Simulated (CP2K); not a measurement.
# C3O2 (carbon suboxide): HF/STO-3G

Aim: the vertical singlet–triplet gap of C3O2 (carbon suboxide) at HF/STO-3G, from 2 runs. 

The calculation is run with CP2K 2026.2.

2 further runs of the same task are left out: 2 that didn't finish.

## Step 1: The structure to begin with

C3O2 has 5 atoms, charge 0, and is taken as a singlet. SMILES: `O=C=C=C=O`. The coordinates come from a PBE0-D4/def2-TZVP relaxation.

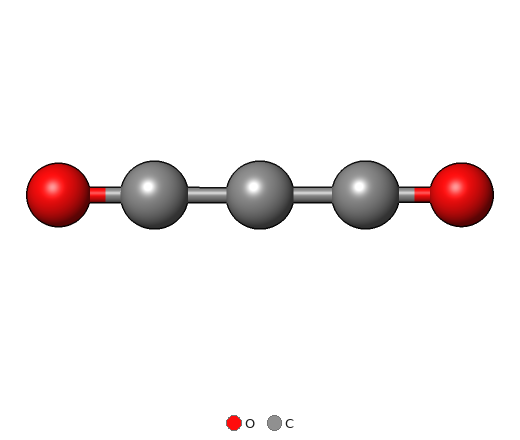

The structure, seen from a chosen angle (oxygen red, carbon grey).

## Step 2: The energy at HF/STO-3G

File job.inp:

```
&GLOBAL
   PROJECT job
   RUN_TYPE ENERGY
   PRINT_LEVEL MEDIUM
&END

&FORCE_EVAL
   METHOD Quickstep
   &DFT
      BASIS_SET_FILE_NAME ./sto_3g.basis
      POTENTIAL_FILE_NAME POTENTIAL
      CHARGE 0
      MULTIPLICITY 1
      &QS
         METHOD GAPW
         EPS_DEFAULT 1.0E-10
      &END
      ! plane-wave cutoff in Ry
      &MGRID
         CUTOFF 280
         REL_CUTOFF 50
         NGRIDS 4
      &END
      ! cluster boundary conditions
      &POISSON
         PERIODIC NONE
         POISSON_SOLVER MULTIPOLE
      &END
      ! self-consistent field
      &SCF
         SCF_GUESS ATOMIC
         EPS_SCF 1.0E-07
         MAX_SCF 100
         ADDED_MOS 5
         &DIAGONALIZATION
            ALGORITHM STANDARD
         &END
         &MIXING
            METHOD DIRECT_P_MIXING
            ALPHA 0.4
         &END
      &END
      ! functional
      &XC
         &XC_FUNCTIONAL NONE
         &END
         ! exact exchange
         &HF
            FRACTION 1
            &SCREENING
               EPS_SCHWARZ 1.0E-10
               SCREEN_ON_INITIAL_P F
            &END
            &INTERACTION_POTENTIAL
               POTENTIAL_TYPE COULOMB
            &END
            &MEMORY
               MAX_MEMORY 1050
            &END
         &END
      &END
      &PRINT
         &MOMENTS
            PERIODIC F
            REFERENCE COM
            MAX_MOMENT 1
         &END
         &MO ON
            ENERGIES T
            OCCUPATION_NUMBERS T
            NDIGITS 6
            &EACH
               QS_SCF 0
            &END
            ADD_LAST NUMERIC
         &END
         &LOWDIN ON
         &END
         &HIRSHFELD OFF
         &END
         &MO_MOLDEN ON
            NDIGITS 8
         &END
      &END
   &END
   ! structure
   &SUBSYS
      ! box in angstrom
      &CELL
         ABC [angstrom] 7.6 11.1 9.5
         PERIODIC NONE
      &END
      &COORD
         O      0.309400    -2.066800     1.252900
         C      0.166300    -1.090000     0.652600
         C      0.008600    -0.014800    -0.008100
         C     -0.146600     1.060500    -0.669200
         O     -0.287900     2.037500    -1.269700
      &END
      &TOPOLOGY
         &CENTER_COORDINATES
         &END
      &END
      &KIND O
         BASIS_SET STO-3G
         POTENTIAL ALL
         LEBEDEV_GRID 194
         RADIAL_GRID 100
      &END
      &KIND C
         BASIS_SET STO-3G
         POTENTIAL ALL
         LEBEDEV_GRID 194
         RADIAL_GRID 100
      &END
   &END
&END
```

On the command line:

```
$ OMP_NUM_THREADS=1 cp2k.psmp -i job.inp > job.out 2>&1
```

Output:

```text
CP2K| version string:                                       CP2K version 2026.2
 CP2K| Input file name                                                   job.inp

 GLOBAL| Basis set file name                                      ./sto_3g.basis
 GLOBAL| Potential file name                                           POTENTIAL
 GLOBAL| Coordinate file name                                      __STD_INPUT__
 GLOBAL| Method name                                                        CP2K
 GLOBAL| Project name                                                        job
 GLOBAL| Run type                                                         ENERGY
 GLOBAL| FFT library                                                       FFTW3
 GLOBAL| Diagonalization library                                       ScaLAPACK
 GLOBAL| Global print level                                               MEDIUM
 GLOBAL| Total number of message passing processes                             1
 GLOBAL| Number of threads for this process                                    1
 GLOBAL| CPU model name                                                  UNKNOWN

 CELL| Volume [angstrom^3]:                                           801.420000
 CELL| Vector a [angstrom]:       7.600     0.000     0.000   |a| =     7.600000
 CELL| Vector b [angstrom]:       0.000    11.100     0.000   |b| =    11.100000
 CELL| Vector c [angstrom]:       0.000     0.000     9.500   |c| =     9.500000
 CELL| Angle (b,c), alpha [degree]:                                    90.000000
 CELL| Angle (a,c), beta  [degree]:                                    90.000000
 CELL| Angle (a,b), gamma [degree]:                                    90.000000
 CELL| Numerically orthorhombic:                                             YES
 CELL| Periodicity                                                          NONE

 GENERATE|  Preliminary Number of Bonds generated:                             0
 GENERATE|  Achieved consistency in connectivity generation.

 PW_GRID| Information for grid number                                          1
 PW_GRID| Cutoff [a.u.]                                                     25.8
 PW_GRID| spherical cutoff:                                                   NO
 PW_GRID|   Bounds   1              0      49                Points:          50
 PW_GRID|   Bounds   2              0      49                Points:          50
 PW_GRID|   Bounds   3              0      49                Points:          50
 PW_GRID| Volume element (a.u.^3)  0.4327E-01     Volume (a.u.^3)      5408.2503
 PW_GRID| Grid span                                                    HALFSPACE

 DFT| Spin restricted Kohn-Sham (RKS) calculation                            RKS
 DFT| Multiplicity                                                             1
 DFT| Number of spin states                                                    1
 DFT| Charge                                                                   0
 DFT| Self-interaction correction (SIC)                                       NO
 DFT| Cutoffs: density                                              1.000000E-10
 DFT|          gradient                                             1.000000E-10
 DFT|          tau                                                  1.000000E-10
 DFT|          cutoff_smoothing_range                               0.000000E+00
 DFT| XC density smoothing                                                  NONE
 DFT| XC derivatives                                                          PW

 FUNCTIONAL| NO EXCHANGE-CORRELATION FUNCTIONAL USED.

 QS| Method:                                                                GAPW
 QS| Density plane wave grid type                        NON-SPHERICAL FULLSPACE
 QS| Number of grid levels:                                                    4
 QS| Density cutoff [a.u.]:                                                140.0
 QS| Multi grid cutoff [a.u.]: 1) grid level                               140.0
 QS|                           2) grid level                                46.7
 QS|                           3) grid level                                15.6
 QS|                           4) grid level                                 5.2
 QS| Grid level progression factor:                                          3.0
 QS| Relative density cutoff [a.u.]:                                        25.0
 QS| Interaction thresholds: eps_pgf_orb:                                1.0E-05
 QS|                         eps_filter_matrix:                          0.0E+00
 QS|                         eps_core_charge:                            1.0E-12
 QS|                         eps_rho_gspace:                             1.0E-10
 QS|                         eps_rho_rspace:                             1.0E-10
 QS|                         eps_gvg_rspace:                             1.0E-05
 QS|                         eps_ppl:                                    1.0E-02
 QS|                         eps_ppnl:                                   1.0E-07
 QS| GAPW|      One center basis from orbital basis primitives
 QS| GAPW|                   eps_fit:                                    1.0E-04
 QS| GAPW|                   eps_iso:                                    1.0E-12
 QS| GAPW|                   eps_svd:                                    1.0E-08
 QS| GAPW|                   eps_cpc:                                    1.0E-10
 QS| GAPW|   atom-r-grid: quadrature:                                     GC_LOG
 QS| GAPW|      atom-s-grid:  max l :                                          2
 QS| GAPW|      max_l_rho0 :                                                   2

 ATOMIC KIND INFORMATION
[... 154 lines left out ...]
  Step     Update method      Time    Convergence         Total energy    Change
[... 1 line left out ...]
  Decoupling Energy:                                              -0.0000006184
[... 2 lines left out ...]
  Decoupling Energy:                                              -0.0000534387
[... 1 line left out ...]
  Decoupling Energy:                                              -0.0000612133
[... 1 line left out ...]
  Decoupling Energy:                                              -0.0000557710
[... 1 line left out ...]
  Decoupling Energy:                                              -0.0000509943
[... 1 line left out ...]
  Decoupling Energy:                                              -0.0000479367
[... 1 line left out ...]
  Decoupling Energy:                                              -0.0000460945
[... 1 line left out ...]
  Decoupling Energy:                                              -0.0000450008
[... 1 line left out ...]
  Decoupling Energy:                                              -0.0000443537
[... 1 line left out ...]
  Decoupling Energy:                                              -0.0000433851
[... 1 line left out ...]
  Decoupling Energy:                                              -0.0000434199
[... 1 line left out ...]
  Decoupling Energy:                                              -0.0000433647
[... 1 line left out ...]
  Decoupling Energy:                                              -0.0000433843
[... 1 line left out ...]
  Decoupling Energy:                                              -0.0000433924
[... 1 line left out ...]
  Decoupling Energy:                                              -0.0000433897
[... 1 line left out ...]
  Decoupling Energy:                                              -0.0000433899
[... 1 line left out ...]
  Decoupling Energy:                                              -0.0000433899
[... 2 lines left out ...]
  *** SCF run converged in    17 steps ***

  Electronic density on regular grids:        -24.5902156592        9.4097843408
  Core density on regular grids:               34.0000000000        0.0000000000
  Hard and soft densities (Lebedev):          -45.7464561916      -36.3366190759
  Total Rho_soft + Rho1_hard - Rho1_soft      -34.0000527748
  Total charge density (r-space):              -0.0000527748
  Total Rho_soft + Rho0_soft (g-space):        -0.0000530203

  Overlap energy of the core charge distribution:               0.00004775527088
  Self energy of the core charge distribution:               -233.15848031289073
  Core Hamiltonian energy:                                    -32.47945699437177
  Hartree energy:                                              49.17305368791326
  Exchange-correlation energy:                                  0.00000000000000
  Hartree-Fock Exchange energy:                               -32.06726457210753

  GAPW| Exc from hard and soft atomic rho1:                     0.00000000000000
  GAPW| local Eh = 1 center integrals:                        -11.23388373006372

  Total energy:                                              -259.76598416624961

 MO| EIGENVALUES AND OCCUPATION NUMBERS
 MO|
 MO|  Index      Eigenvalue [a.u.]        Eigenvalue [eV]             Occupation
 MO|      1             -20.385220            -554.710045               2.000000
 MO|      2             -20.385169            -554.708657               2.000000
 MO|      3             -11.216504            -305.216604               2.000000
[... 18 lines of this table left out ...]
 MO|     22               0.531630              14.466400               0.000000
 MO| Sum:                                                              34.000000
 MO| E(Fermi):           -0.279501 a.u.         -7.605598 eV
 MO| Band gap:            0.481022 a.u.         13.089264 eV

 !-----------------------------------------------------------------------------!
                     Mulliken Population Analysis

 #  Atom  Element  Kind  Atomic population                           Net charge
       1     O        1          8.201391                             -0.201391
       2     C        2          5.673816                              0.326184
       3     C        2          6.249546                             -0.249546
       4     C        2          5.673848                              0.326152
       5     O        1          8.201399                             -0.201399
 # Total charge                             34.000000                  0.000000

 !-----------------------------------------------------------------------------!

 LOWDIN POPULATION ANALYSIS

 #  Atom  Element  Kind  Atomic population                           Net charge
       1     O        1          8.108478                             -0.108478
       2     C        2          5.704805                              0.295195
       3     C        2          6.373386                             -0.373386
       4     C        2          5.704817                              0.295183
       5     O        1          8.108515                             -0.108515
 # Total charge                             34.000000                 -0.000000

 ELECTRIC/MAGNETIC MOMENTS
  Reference Point [Bohr]              7.17964148     10.48786327      8.97636594
  Charges
    Electronic=    -34.00000000    Core=    34.00000000    Total=     0.00000000
  Dipoles are based on the traditional operator.
  Dipole moment [Debye]
    X=  0.1203554E-02 Y= -0.5166418E-03 Z= -0.9271353E-04  Total=      0.0013130

 ENERGY| Total FORCE_EVAL ( QS ) energy [hartree]           -259.765984166249609

 MEMORY| Estimated peak process memory [MiB]                                 451

 -------------------------------------------------------------------------------
 ----                             MULTIGRID INFO                            ----
 -------------------------------------------------------------------------------
 count for grid        1:           1189          cutoff [a.u.]          140.00
 count for grid        2:            251          cutoff [a.u.]           46.67
 count for grid        3:             76          cutoff [a.u.]           15.56
 count for grid        4:              0          cutoff [a.u.]            5.19
 total gridlevel count  :           1516

 -------------------------------------------------------------------------------
 -                                                                             -
 -                                T I M I N G                                  -
 -                                                                             -
 -------------------------------------------------------------------------------
 SUBROUTINE                       CALLS  ASD         SELF TIME        TOTAL TIME
                                MAXIMUM       AVERAGE  MAXIMUM  AVERAGE  MAXIMUM
 CP2K                                 1  1.0    0.011    0.011    3.920    3.920
 qs_energies                          1  2.0    0.000    0.000    3.656    3.656
 scf_env_do_scf                       1  3.0    0.000    0.000    3.539    3.539
 scf_env_do_scf_inner_loop           17  4.0    0.001    0.001    3.538    3.538
 fft_wrap_pw1pw2                    192  9.3    0.003    0.003    2.536    2.536
 qs_ks_update_qs_env                 17  5.0    0.000    0.000    2.410    2.410
 rebuild_ks_matrix                   17  6.0    0.000    0.000    2.409    2.409
 qs_ks_build_kohn_sham_matrix        17  7.0    0.002    0.002    2.409    2.409
 fft_wrap_pw1pw2_140                 87 10.2    0.024    0.024    2.352    2.352
 fft3d_s                            193 11.3    1.435    1.435    1.441    1.441
 qs_rho_update_rho_low               18  5.0    0.000    0.000    1.204    1.204
 calculate_rho_elec                  18  6.0    0.052    0.052    1.201    1.201
 density_rs2pw                       18  7.0    0.001    0.001    1.088    1.088
 pw_gather_s                        106 10.8    0.862    0.862    0.862    0.862
 sum_up_and_integrate                17  8.0    0.000    0.000    0.731    0.731
 -------------------------------------------------------------------------------

 -------------------------------------------------------------------------------
```

It took 4.2 s on 1 thread of Arm Neoverse V1, shared host; peak memory 0.44 GiB.

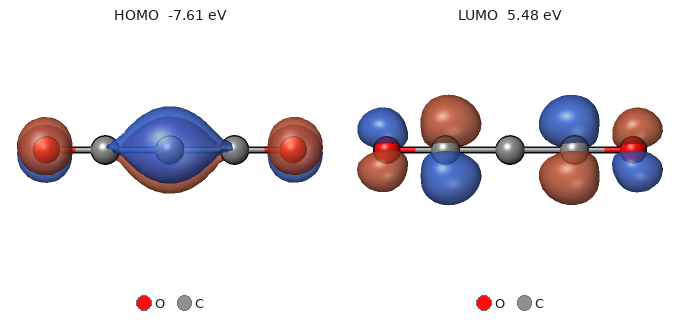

Frontier orbitals of this run, surfaces at ±0.2 Å^-3/2.

(Part 1 of 2 ends here.)
